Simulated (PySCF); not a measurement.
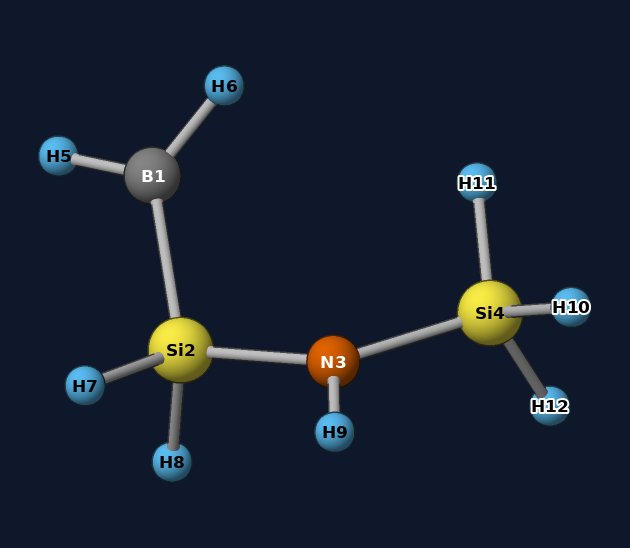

The questions are on IAO charges. The computed structure is the end point of a GFN2-xTB optimisation. No frequency run is at hand to confirm it as a minimum. Properties computed with PBE0/pcSseg-1, gas phase (PySCF 2.14.0).

Q: Which atom carries the highest charge (most positive or least negative)?

A: Si4 (0.75 e).

Q: And the lowest?

A: N3 (−0.94 e).

Give the IAO charges atom by atom.

```
atom  value (e)
  B1      −0.21
 Si2       0.73
  N3      −0.94
 Si4       0.75
  H5       0.04
  H6       0.04
  H7      −0.11
  H8      −0.14
  H9       0.27
 H10      −0.13
 H11      −0.13
 H12      −0.16
```

The geometry is semi-empirical. Around B, Si such bond lengths and angles can be off by a tenth of an ångström or more and by several degrees, and values that hang on the shape move with them.

Time and hardware: the PBE0/pcSseg-1 NMR shielding run behind this (12 atoms in its input) took 11 s (wall time) on one thread of Intel Xeon Platinum 8488C, with a peak memory of 0.59 GiB. The host was shared with other jobs.
